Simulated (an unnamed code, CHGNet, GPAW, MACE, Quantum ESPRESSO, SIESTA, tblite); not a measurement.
## GPAW on random packing of 71HfO2-29Hf3N4 (mol %) (71 atoms): settings against a plane-wave reference

Aim: run random packing of 71HfO2-29Hf3N4 (mol %) (71 atoms) in GPAW and see how near its forces come to a plane-wave reference.

Method: the method is named at each step, in GPAW 26.7.0.

### 1. The structure

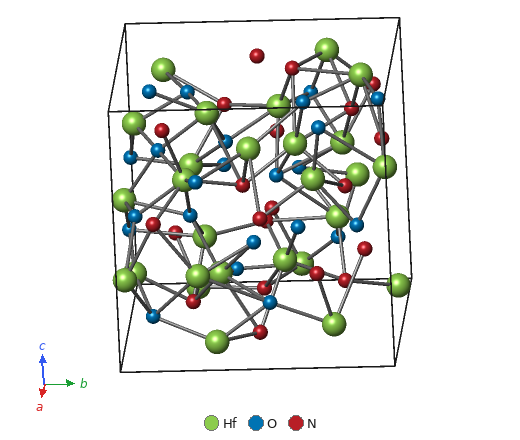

The starting structure, seen slightly off an axis (hafnium green, oxygen blue, nitrogen red). Bonds to atoms that aren't drawn are left out. Some periodic images of atoms are drawn too.

The cell holds 71 atoms: 27 Hf, 24 O and 20 N. Its edges and angles: a = 9.912 Å, b = 9.912 Å, c = 9.912 Å, α = 90.0°, β = 90.0°, γ = 90.0°. 71 atoms (27 Hf, 24 O, 20 N) packed at random in a cube at 9.35 g/cm³ and pushed apart as soft spheres, cations and anions kept from their own kind; a start for melting by ab initio MD, not an equilibrated structure. Then every atom was moved at random, 0.02 Å r.m.s. a Cartesian component.

The yardstick, on the same geometry:

- method: Kohn-Sham DFT, PBE, SSSP efficiency 1.3.0 pseudopotentials, plane waves (Quantum ESPRESSO 7.5); sssp-pbe-1.3.0-efficiency, cutoffs 60/480 Ry, Γ point
- r.m.s. force component: 2.336 eV/Å
- longest force: 8.896 eV/Å
- pressure: -12.9 GPa
- time: 7.6 min on 4 MPI ranks of Arm Neoverse V1, shared host
- CPU time: 30 min

### 2. PBE, plane waves 600 eV

Method: Kohn-Sham DFT, PBE, PAW, plane waves.

run.py reads:

```python
import numpy as np
from ase.io import read
from gpaw import GPAW, FermiDirac, PW
from ase.parallel import parprint as print

atoms = read("structure.xyz")
atoms.calc = GPAW(
    mode=PW(600),
    xc="PBE",
    kpts={"size": (1, 1, 1), "gamma": True},
    occupations=FermiDirac(0.05),
    maxiter=200,
    symmetry={"point_group": False},
    nbands=553,
    txt="gpaw.txt",
)
energy = atoms.get_potential_energy(force_consistent=True)
forces = atoms.get_forces()
print(f"energy {energy:.6f} eV")
print("forces (eV/A)")
for i, (a, f) in enumerate(zip(atoms, forces)):
    print(f"{i:4d} {a.symbol:2s} {f[0]:10.5f} {f[1]:10.5f} {f[2]:10.5f}")
stress = -atoms.get_stress(voigt=False) * 160.21766
print("stress (GPa, compression positive)")
for row in stress:
    print(" ".join(f"{x:10.4f}" for x in row))
print(f"Fermi level {atoms.calc.get_fermi_level():.4f} eV")
for k in range(len(atoms.calc.get_ibz_k_points())):
    for s in range(atoms.calc.get_number_of_spins()):
        e = atoms.calc.get_eigenvalues(kpt=k, spin=s)
        n = np.searchsorted(e, atoms.calc.get_fermi_level())
        print(f"k {k} spin {s} levels about the Fermi level:", np.round(e[max(n - 6, 0):n], 4).tolist(), "|", np.round(e[n:n + 6], 4).tolist())
```

structure.xyz reads:

```xyz
71
Lattice="9.91160 0.00000 0.00000 0.00000 9.91160 0.00000 0.00000 0.00000 9.91160" Properties=species:S:1:pos:R:3 pbc="T T T"
Hf 3.99576 2.82183 3.09965
Hf 3.18212 9.66579 0.80859
Hf 3.35458 0.40717 7.24151
Hf 5.77341 6.36929 7.15211
Hf 8.14159 7.65582 1.05182
Hf 3.27341 5.64951 7.75424
Hf 8.81131 7.18591 6.81958
Hf 9.00419 2.88319 3.28342
Hf 4.93072 0.04183 4.86679
Hf 7.55155 2.44579 6.46127
Hf 9.16734 9.83092 7.32913
Hf 5.04659 5.75398 2.50754
Hf 3.42168 7.60963 3.55747
Hf 6.51797 3.52328 2.55115
Hf 1.27612 1.39496 8.55579
Hf 2.71865 2.40911 0.76636
Hf 6.06778 8.87663 9.81288
Hf 5.40093 0.33927 2.22595
Hf 2.88467 2.34816 5.45247
Hf 2.35579 7.41645 9.53625
Hf 5.92327 3.24645 8.43884
Hf 3.10937 7.87506 6.26383
Hf 8.30880 3.41861 0.53770
Hf 7.89300 4.83428 7.70587
Hf 0.35028 5.99949 0.76904
Hf 9.21828 0.26286 3.26448
Hf 0.95915 8.20244 4.30946
O 7.83343 1.11833 1.39922
O 0.91831 3.40424 4.77739
O 8.62735 9.65737 9.74697
O 8.33298 5.39568 1.99729
O 4.16674 5.51828 5.42769
O 8.57710 8.67721 4.95045
O 7.23646 0.58637 5.00952
O 1.94347 6.17780 4.96809
O 0.74248 3.66709 0.76012
O 6.06808 2.49019 4.61306
O 8.13217 4.89296 4.23493
O 3.70733 2.41427 8.50584
O 6.53997 6.39586 4.24157
O 9.76233 3.01293 7.10592
O 5.49182 1.38782 6.91641
O 1.88073 0.11716 5.45881
O 4.27824 3.75075 6.77884
O 1.57644 7.44510 2.17114
O 6.57208 1.25659 9.52049
O 0.89769 9.45150 0.20220
O 1.12001 6.66862 7.53044
O 3.28411 0.06056 3.18916
O 6.96617 6.81819 9.11956
O 9.55637 7.52687 9.01272
N 0.53850 5.03133 2.96595
N 5.08534 2.37908 1.00454
N 8.67295 1.80778 8.73440
N 1.10197 1.55057 2.29414
N 6.38049 4.84301 0.21984
[... 11 atom lines left out ...]
N 0.19902 4.72268 8.63935
N 9.89257 5.28952 5.70730
N 9.45309 1.39516 5.43631
N 6.87042 8.79367 3.46529
```

Started as:

```bash
> OMP_NUM_THREADS=1 mpirun -np 2 gpaw python run.py > output.txt
```

The log of the run:

```text
energy -477.626708 eV
forces (eV/A)
   0 Hf   -0.21855    2.22115    0.84235
   1 Hf   -3.76663   -2.04419    1.45981
   2 Hf    3.22451    0.03680    3.37775
   3 Hf    0.95884    2.90843   -2.31440
   4 Hf    0.74733    0.12515    0.51343
   5 Hf   -3.51701   -7.73196   -1.27634
   6 Hf    1.87688   -0.94628   -1.29474
   7 Hf    6.19935    4.61620    4.46156
   8 Hf    4.55442    0.86052    2.35542
   9 Hf    1.01595   -4.98593   -5.86974
  10 Hf   -1.73588    1.60267    0.71059
  11 Hf   -0.21462    2.06656   -0.53655
  12 Hf    0.26126   -2.94168   -4.27897
  13 Hf   -0.82986    0.15696    1.26719
  14 Hf   -3.01682    2.26733    1.19853
  15 Hf   -1.30446    4.94470   -0.71042
  16 Hf   -0.57642    1.04832   -5.73496
  17 Hf    4.10589   -0.57958   -0.88550
  18 Hf   -5.09773    4.07993    2.56299
  19 Hf   -0.15298    3.45917   -0.48436
  20 Hf   -7.50169   -3.08474    3.87386
  21 Hf   -0.70281   -1.63028    1.36818
  22 Hf    2.52274   -1.08476   -3.45668
  23 Hf    5.72207    0.74560    1.67716
[...]
63 N     1.57383    2.68044   -1.68103
  64 N     2.17877   -0.47455   -1.54118
  65 N    -1.71868   -0.54939    1.97035
  66 N    -0.57005    2.17454    0.77441
  67 N    -2.38590    1.24950    1.45535
  68 N    -2.31177    1.99192    0.85450
  69 N    -2.04592    0.48052   -0.77604
  70 N    -2.14002    1.61440   -2.23577
stress (GPa, compression positive)
  -17.6295    -3.0706    -5.2713
   -3.0706   -13.7789     1.2590
   -5.2713     1.2590   -20.8786
Fermi level 7.6409 eV
k 0 spin 0 levels about the Fermi level: [7.4009, 7.4186, 7.4619, 7.5559, 7.5776, 7.6111] | [7.6591, 7.7212, 7.7553, 7.7823, 7.8154, 7.8361]
```

gpaw.txt:

```text
Input parameters:
  mode=PW(ecut=600.0),
  kpts=MonkhorstPack(size=(1, 1, 1), gamma=True),
  maxiter=200,
  nbands=553,
  occupations=Occupations(name='fermi-dirac', width=0.05, fixmagmom=False),
  symmetry=Symmetry(point_group=False),
  xc=XC(name='PBE')
Diagonalizing LCAO Hamiltonian
Converting LCAO to pw mode
       .--------------------O--.
      /|             Hf        |
     / |   Hf                  |
    /  |  N     NN    ON     Of|
   /   |                       |
  / N  |O   Hf     Hf      Hf  |
 *     |   O Hf  HO   NNf      |
 |   Hf|N                  O   |
 |     |HO    O    N   N  O N  |
 |     | Hf   HO     Hf        |
 |   O | Hf             O  N   |
 |   NO| O N   HfOf      N     |
 |     .-O---Hf----O----OHf----.
 |   Hf     Hf     Hf         /
 |   N   O N           Hf    /
 |  /O        Hf   N   Hf   /
 | /     Hf          O     /
 |/                       /
 *-----------------------*
Unit cell  # Å
[... lines left out ...]
  Converge bands: occupied
[... lines left out ...]
density mixing:
  MSR1-Mixer
occupation numbers:
  Fermi-Dirac:
    width: 0.0500  # eV
poisson solver:
  ecut: 4800.0  # eV
xc functional:
  name: PBE with 2 nearest neighbor stencil
convergence criteria:
- Maximum [total energy] change in last 3 cyles: 0.0005 eV / valence electron
- Maximum integral of absolute [dens]ity change: 0.0001 electrons / valence electron
- Maximum integral of absolute [eigenst]ate change: 4e-08 eV^2 / valence electron
maximum number of iterations: 200
SCF iterations
|iter     |      energy | eigst |  dens |
|---------|-------------|-------|-------|
|iter:   1| -533.373003 | +0.19 |       |
|iter:   2| -504.605080 | -0.95 | -0.82 |
|iter:   3| -502.519797 | -1.21 | -0.98 |
|iter:   4| -480.889281 | -1.91 | -1.06 |
[...]
|iter:  10| -477.609241 | -3.09 | -1.75 |
|iter:  11| -477.458127 | -3.57 | -1.98 |
|iter:  12| -477.495542c| -3.88 | -2.19 |
|iter:  13| -477.491452c| -3.91 | -2.22 |
|iter:  14| -477.461763c| -4.08 | -2.32 |
[...]
|iter:  25| -477.431442c| -7.14 | -3.76 |
|iter:  26| -477.431439c| -7.24 | -3.87 |
|iter:  27| -477.431445c| -7.55c| -3.98 |
|iter:  28| -477.431454c| -7.44c| -4.09c|
Converged in 28 steps
Energy contributions relative to reference atoms: (reference = -11145539.997746)
Energy contributions:
  Kinetic:         117.398684
  Coulomb:        -181.840027
  Zero:             -7.379113
  External:          0.000000
  Xc:             -405.415743
  Entropy:          -0.390509
  Spinorbit:         0.000000
  ----------------------------
  Free energy:    -477.626708
  Extrapolated:   -477.431454
dipole moment: (44.910833, -55.058854, 11.364340)  # |e|*Ang
Fermi level: 7.641
Eigenvalues  # (at kpt = [0.000, 0.000, 0.000])
| band index |      eig [eV] | occ [0-2] |
|------------|---------------|-----------|
|          0 |       -55.116 |     2.000 |
|        ... |               |           |
|        276 |         7.354 |     1.994 |
|        277 |         7.384 |     1.988 |
[...]
|        ... |               |           |
[...]
Gap: 0.048 eV
Transition (v -> c):
  (s=0, k=0, n=283, [0.00, 0.00, 0.00]) -> (s=0, k=0, n=284, [0.00, 0.00, 0.00])
No difference between direct/indirect transitions
Stress tensor  # eV/Ang^3
|        x |         y |         z |
|----------|-----------|-----------|
[...]
| 0.019165 |  0.086001 | -0.007858 |
| 0.032901 | -0.007858 |  0.130314 |
```

Banners, paths, timers and routine set-up lines are dropped from the logs unmarked, and long logs keep their key lines alone; longer cuts are marked.

Against the reference:

```
r.m.s. force component                  : 2.347 eV/Å
r.m.s. difference of force components   : 19.75 meV/Å
longest difference of force vectors     : 97.91 meV/Å
force difference over r.m.s. force      : 0.8454 %
slope of forces against the reference's : 1.005
correlation of force components         : 1
pressure                                : -17.43 GPa
pressure difference                     : -4.532 GPa
```

This run lies far from the reference in pressure at the same functional.

Length of the force difference by element (eV/Å):

```tsv
element	atoms	mean	most
Hf	27	0.042	0.098
N	20	0.024	0.038
O	24	0.020	0.037
```

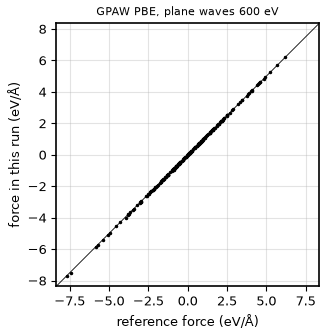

Force components against those of the reference; the line marks equality.

Local excerpt of 9 atoms (numbers count through the whole input) about N70, which has 4 bonded neighbours where the commonest count for N is 3; x, y, z are measured from there.

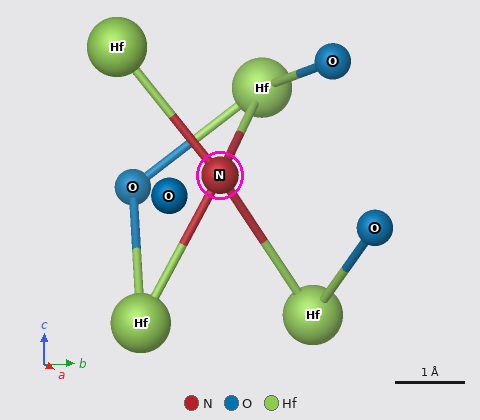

The atoms of the table, within 2.7 Å (arrows a, b, c point along x, y, z); some may hide others; the central atom is ringed.

```tsv
atom	x	y	z	distance (Å)	bonds	Fx	Fy	Fz (eV/Å)
N70	0.00	0.00	0.00	0.00	4	-2.05	0.48	-0.78
O41	0.31	1.62	1.67	2.35	3	-2.20	-0.73	0.59
O34	-2.22	-0.81	-0.43	2.40	3	0.12	1.41	-0.06
Hf10	-1.90	1.05	1.02	2.40	7	1.02	-4.99	-5.87
Hf11	-0.29	-1.48	1.89	2.42	6	-1.74	1.60	0.71
Hf26	-0.23	-1.13	-2.17	2.46	6	-1.92	-0.95	-0.12
O29	1.38	2.01	-0.66	2.52	2	0.89	-2.23	-0.54
Hf8	-0.45	1.49	-2.15	2.66	6	6.20	4.62	4.46
O43	2.34	-1.28	0.02	2.67	4	1.61	-0.92	0.59
```

Atoms are counted from 1 here, from 0 in the log.

Forces lie 0.85 % from the reference's.

Further runs of this program without a result: GPAW PBE, LCAO dzp, h 0.18 Å (cut off at its time limit); GPAW PBE, LCAO sz(dzp), h 0.18 Å (cut off at its time limit); GPAW PBE, LCAO dzp, h 0.22 Å (cut off at its time limit).

### 3. What came out

```json
{
 "force difference from the reference": "GPAW PBE, plane waves 600 eV, 0.85 %"
}
```

PBE on plane waves or a grid with other potentials, cutoffs or grids differs from the reference by 0.85 % (GPAW PBE, plane waves 600 eV) of the r.m.s. force; this holds the reference's own error, so differences of a few per cent don't tell which side is nearer the exact PBE result. In pressure, GPAW PBE, plane waves 600 eV misses by -4.5 GPa, at the same functional. The reference's pressure holds the uncorrected Pulay stress of its 60 Ry basis, so small pressure differences, and their order, may be the reference's own error. The reference's stress is far from hydrostatic: its diagonal is -13.1, -9.2, -16.3 GPa, compression counted positive. The reference's pressure of -13 GPa belongs to a cell and atoms that aren't relaxed at this level. The electronic-structure runs sample only Γ, in a cell whose shortest periodic width is 10 Å, which is coarse for a cell with partly filled levels. Spin–orbit coupling is left out, which matters for the levels of the heavy elements.

[Also dropped from logs without a mark: logging warnings of Python, and SIESTA's first energy breakdown and zero terms.]

[Logs are printed without paths, hosts, clocks, repeated set-up lines and the standing remarks that a program may print on its own settings, such as how far it seeks lower states.]

[Hosts, paths, dates, database ids (printed as entryN), source tags and the programs' standing remarks are cut or masked in the printed files.]
